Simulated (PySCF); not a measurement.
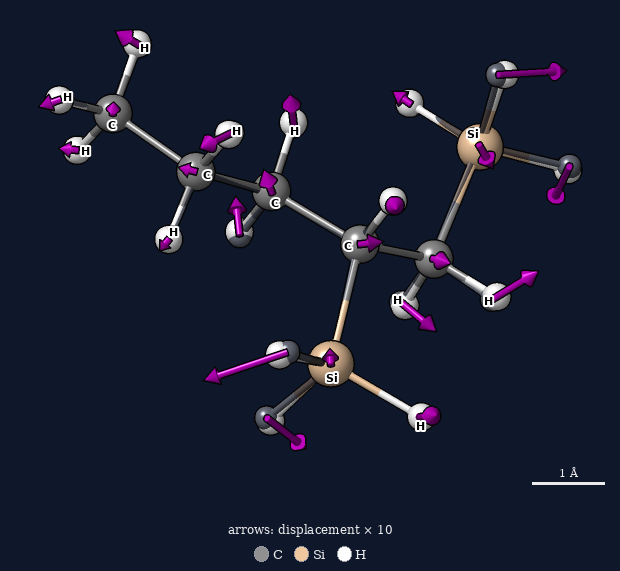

A relaxation of C₅H₁₆Si₂. The starting structure is drawn faded, the final one solid; purple arrows show the displacements, magnified 10 times. The two geometries are superimposed by the best rigid fit.

A ball-and-stick model, seen at a tilt.

The start comes from GFN2-xTB. Its atoms were then displaced at random by about 0.01 Å.

Level of theory: PBE0-D3(BJ)/def2-SVP geometry optimisation, gas phase in PySCF 2.14.0, density-fitted response routines. 

**Which element moves most?**

Hydrogen: up to 0.13 Å, against 0.05 Å for silicon.

**What happened in the run?**

An H atom moves most after the best rigid fit: 0.13 Å. Largest moves by element: H 0.13 Å, Si 0.05 Å, C 0.04 Å. Some distances before and after: C–C 1.485 → 1.532 Å, H–Si 1.452 → 1.496 Å, C–H 1.071 → 1.102 Å, C–C 1.566 → 1.539 Å. Bond angles that change, for instance: H–C–H 111.3° → 107.6°, C–Si–H 109.9° → 113.2°, C–C–H 105.1° → 108.3°. After 10 geometry steps the energy has fallen by 21.7 kJ/mol.

Run time: the PBE0-D3(BJ)/def2-SVP geometry optimisation behind this (23 atoms in its input) took 8.5 min (wall time) on one thread of Intel Xeon at 2.5 GHz, with a peak memory of 0.87 GiB. The host was shared with other jobs, which can slow a run.
